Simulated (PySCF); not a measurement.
**C₇H₁₀S (SMILES C=CCC(=C)C(C)=S): density, localisation and related maps**

```csv
atom,x (Å),y (Å),z (Å)
C,-1.9627,0.5848,1.8177
C,-1.0591,-0.2759,1.4134
C,-1.0951,-0.8923,0.0221
C,0.3019,-1.3290,-0.3473
C,0.6662,-2.6131,-0.5490
C,1.3911,-0.2746,-0.5851
C,1.0756,1.1677,-0.8645
S,2.9433,-0.6202,-0.2049
H,-2.4970,1.1527,1.1019
H,-1.9288,0.8926,2.8576
H,-0.2233,-0.6202,2.0628
H,-1.7409,-1.7929,0.1323
H,-1.6139,-0.2681,-0.7909
H,-0.0139,-3.4292,-0.4282
H,1.6623,-2.9618,-0.8758
H,0.4382,1.2345,-1.6785
H,1.9344,1.7411,-1.0342
H,0.5055,1.5161,0.0759
```

Geometry: GFN2-xTB, MD frame at 250 fs, 300 K.

Method: PySCF, PBE0/pcSseg-1, SCF density, gas phase, non-relativistic.

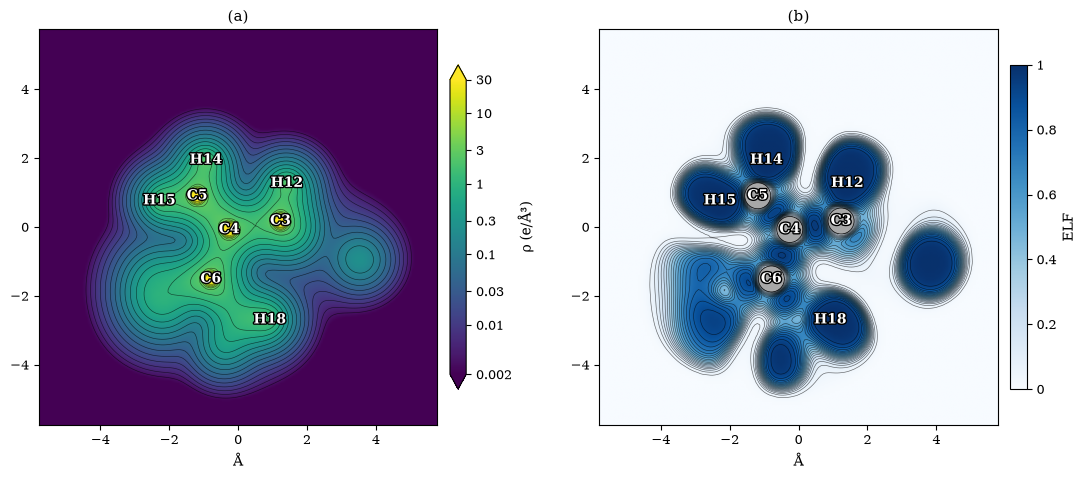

Figure 1. (a) total electron density; (b) electron localisation function on the plane of atoms C3, C4 and C5. Grey discs cover the atomic cores in the ELF map.

Describe what can be read from this map.

Atoms in the plane: C and H.
C–C (1.51 Å): ρ at the midpoint is about 1.7 e/Å³; the ELF peaks at about 0.95 between the atoms (localised, covalent bonding).
The ELF also peaks beside S8, away from the bonds: lone-pair regions.

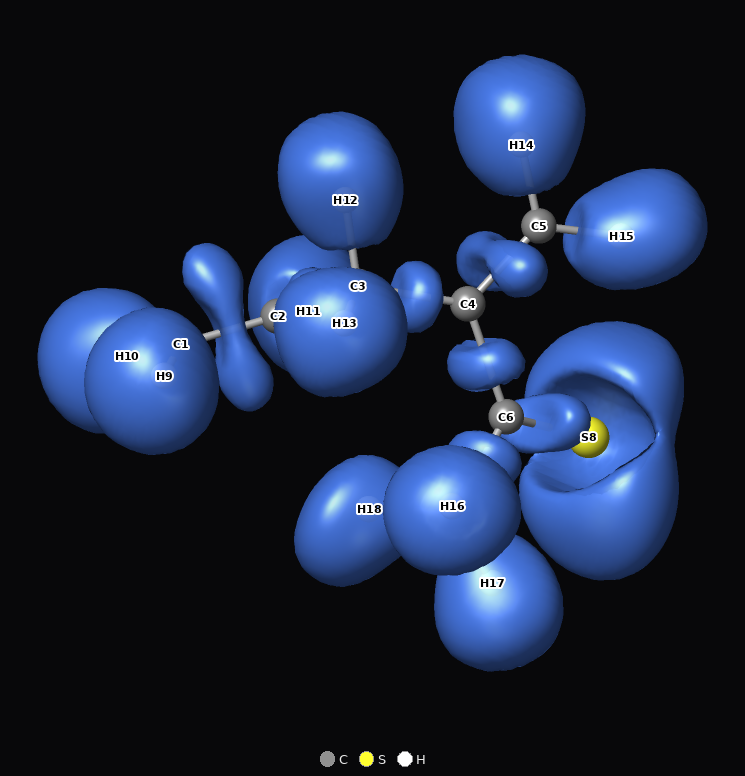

Figure 2. Isosurface of the electron localisation function at 0.8 (blue), seen across its widest extent. Only the valence region is drawn (cores and ρ < 0.01 e/Å³ removed).

Where are the electrons localised?

The ELF exceeds this value in six regions between bonded C–C atoms (shared pairs), one region between bonded C–S atoms (shared pairs), ten regions around hydrogen nuclei and one ring or bowl of non-bonding electrons around S. Profiles from the grid: C–C (1.31 Å): the ELF peaks at about 0.90 between the atoms (a multiple bond). C–S (1.64 Å): the ELF peaks at about 0.90 between the atoms (a covalent bond).

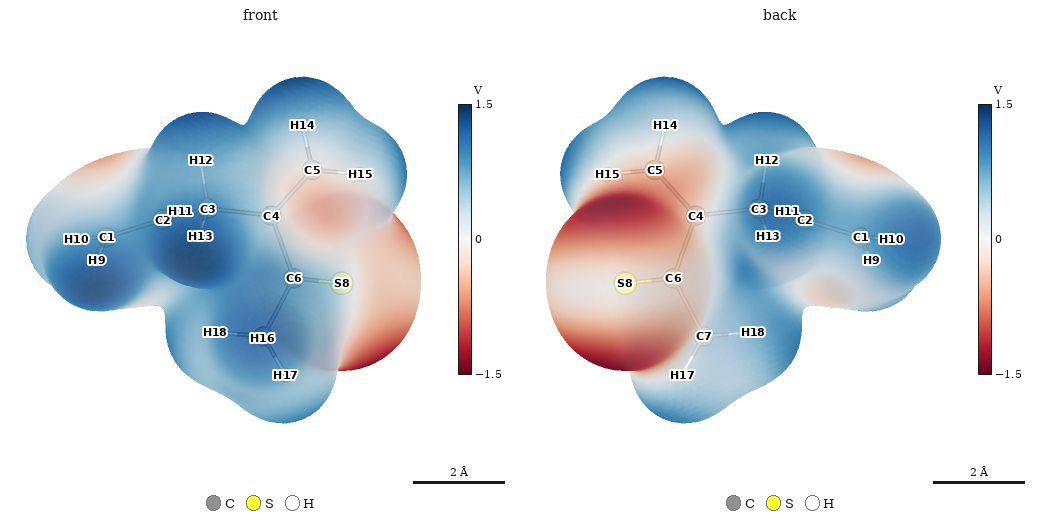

Figure 3. The molecular electrostatic potential painted on the density surface at 0.004 e/bohr³, seen from the front and from behind; the colour scale runs from red (negative) to blue (positive).

Where is the surface potential most negative and most positive?

The most negative region (about −1.4 V, or −32 kcal/mol for a unit charge) lies over S8, the most positive (about +1.4 V, or +32 kcal/mol for a unit charge) over H9 and H13.

How polar is the molecule by this calculation?

Its dipole moment is 2.86 D.

Timing: the PBE0/pcSseg-1 NMR shielding run behind this (18 atoms in its input) took 37 s of wall time on one thread of Arm Neoverse V1, with a peak memory of 0.93 GiB. The host was shared with other jobs, which can slow a run.
